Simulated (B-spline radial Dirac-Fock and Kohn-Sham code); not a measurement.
Fr⁺ ([Rn]), inside a Watson sphere of charge −1 and radius 1.8 Å that stands in for a crystal. The calculation used Dirac–Fock ΔSCF energies in intermediate coupling of the two holes, Coulomb rates, valence shells as spectators (a B-spline radial atomic code).

A figure with this caption is to be made: «The Auger multiplet of an N6 hole with both final holes in O45, lines labelled by the leading pair of holes and J, broadened by 0.30 eV full width. Kinetic energies count from the vacuum level; very weak lines are left out. Lines are named by their largest jj component, which in light atoms can differ from the customary names.» What will it show?

The strongest line is N6-O4O5 J=4 at 119.0 eV (26 % of the multiplet), followed by N6-O4O4 J=2 at 115.8 eV (24 %), N6-O4O4 J=0 at 110.9 eV (20 %), N6-O4O5 J=2 at 120.3 eV (11 %). The lines shown span 110.9 eV to 126.7 eV.

The result:

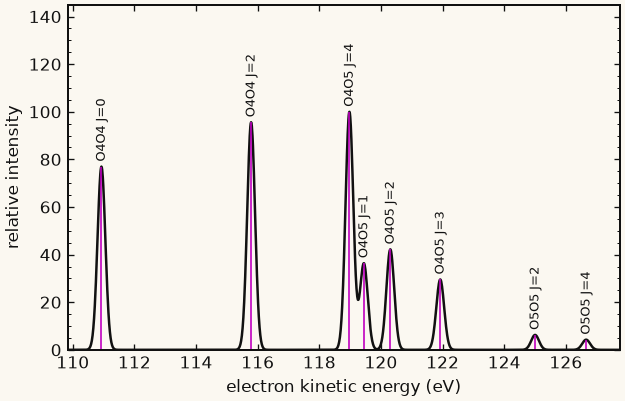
